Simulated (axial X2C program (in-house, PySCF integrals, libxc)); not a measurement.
Relativistic diatomic calculation, with input and output: ReB⁻

- system: ReB⁻, single determinant with Ω = 3/2.
- method: PBE0, two-component X2C with atomic mean-field Coulomb and Gaunt terms, Re dyall-acv3z, B dyall-av3z (cores contracted) (axial X2C program (in-house, PySCF integrals, libxc))

## Summary

- outcome: converged; a filled level lies above zero
- hardware: 1 thread of Intel Xeon (Granite Rapids), 96 GiB of memory available, shared host
- wall time: 11 s

## Notes

The highest filled level (PBE0, up to 0.16 eV) lies above zero. That is common for anions, where the functional's self-interaction leaves the outer electrons unbound; only the finite basis holds them, so such levels depend on it. Limits: 5 of the 10 points asked for were kept.

## Input
```
{"zs": [75, 5], "q": -1, "bas": ["dyall-acv3z", "dyall-av3z"], "levels": ["PBE0", "HF", "PBE"], "cc": true, "r0": 2.16, "thr": -2.0, "nmax": 90, "npts": 10, "nst": 2, "ntry": 6}
```

The line is the task of a batch: nuclear charges, charge, bases, the levels to run, a first guess of the distance and further settings. This report covers PBE0 with spin-orbit coupling. The log is that of the reference distance 1.946 Å, started from orbitals converged before.

Launched within a batch (the task file carries these settings):
```bash
python <driver script> task.json out
```

## The program's output
```
two-component X2C + atomic mean field  PBE0
basis functions 252  fitting functions 1248  grid points 5079
iter        total energy     max residual
   1     -16717.635312184     1.31e-05
   2     -16717.635312216     2.32e-05
   3     -16717.635312230     1.43e-05
   4     -16717.635312260     1.16e-05
   5     -16717.635312290     9.65e-06
   6     -16717.635312320     1.20e-05
   7     -16717.635312369     1.09e-05
   8     -16717.635312527     1.14e-05
   9     -16717.635312920     7.02e-06
  10     -16717.635313387     5.55e-06
  11     -16717.635313433     3.13e-06
  12     -16717.635313480     1.83e-06
  13     -16717.635313493     2.95e-06
  14     -16717.635313493     1.13e-06
converged
one-electron -23137.32027425  Coulomb 6672.99987991  exact exchange -83.78514999  xc functional -256.81223816  nuclear repulsion 101.97402574  atomic mean-field constant -14.69155674
```

## The points of the curve

| R (Å) | E (hartree) | dipole (D; origin at the first atom, positive when the second is positive) | highest filled (eV) | lowest empty (eV) |
| --- | --- | --- | --- | --- |
| 1.829 | −16717.637989 | −5.45 | 0.16 | 1.79 |
| 1.888 | −16717.637715 | −5.47 | 0.16 | 1.82 |
| 1.946 | −16717.635313 | −5.33 | 0.16 | 1.81 |
| 2.014 | −16717.630429 | −5.48 | 0.10 | 1.82 |
| 2.082 | −16717.623994 | −5.86 | −0.01 | 1.85 |

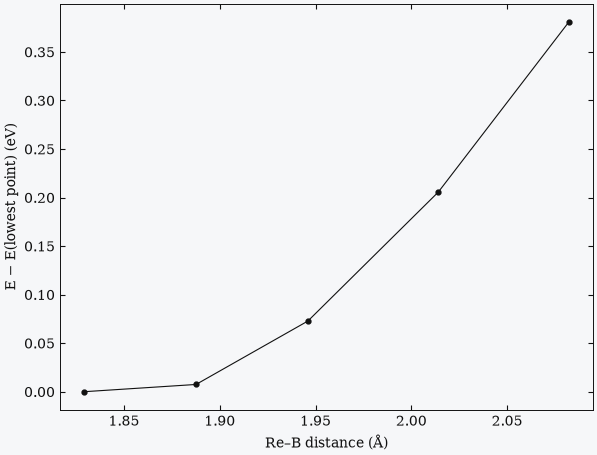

Energy at 5 bond lengths, for one set of occupations held fixed; the line joins the points. The lowest point is at 1.83 Å, the end of the range, so no minimum is bracketed. The lowest point lies 4.08 eV below Re + B⁻.

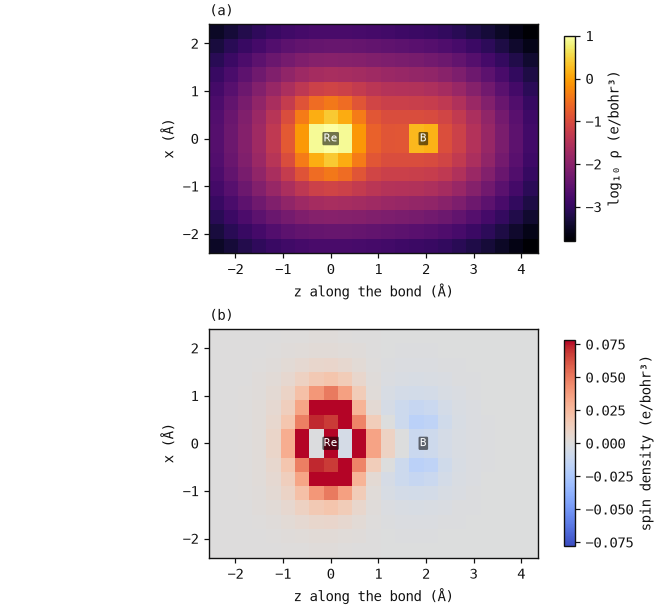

(a) electron density on a logarithmic scale; (b) spin density, in a plane that holds the axis, at 1.95 Å, on points 0.3 Å apart (one half computed, the other mirrored); the structure near the nuclei is finer than these points.

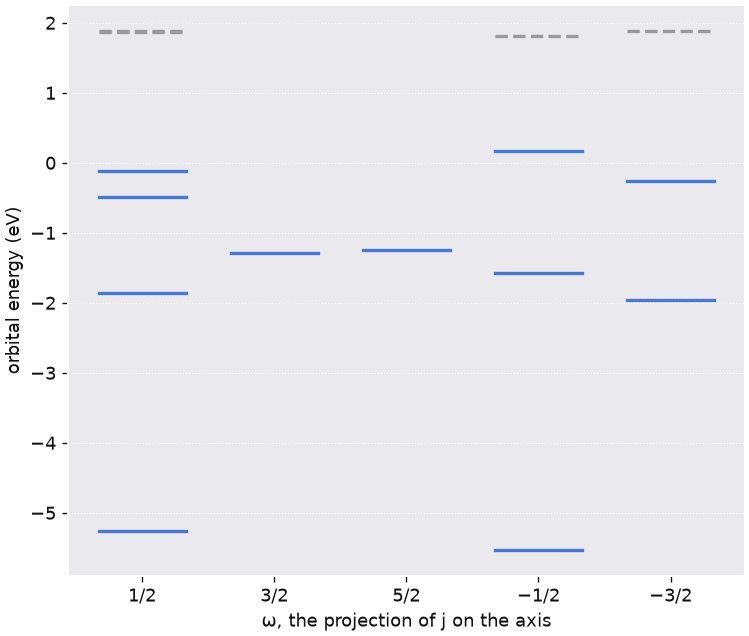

Orbital energies near the frontier at 1.95 Å, filled (solid) and empty (dashed). The highest filled spinor (−1/2; 47 % B p, 21 % Re p) lies at 0.16 eV, the lowest empty one (−1/2; 76 % Re p, 19 % Re s) at 1.81 eV. A filled level above zero is held only by the finite basis .
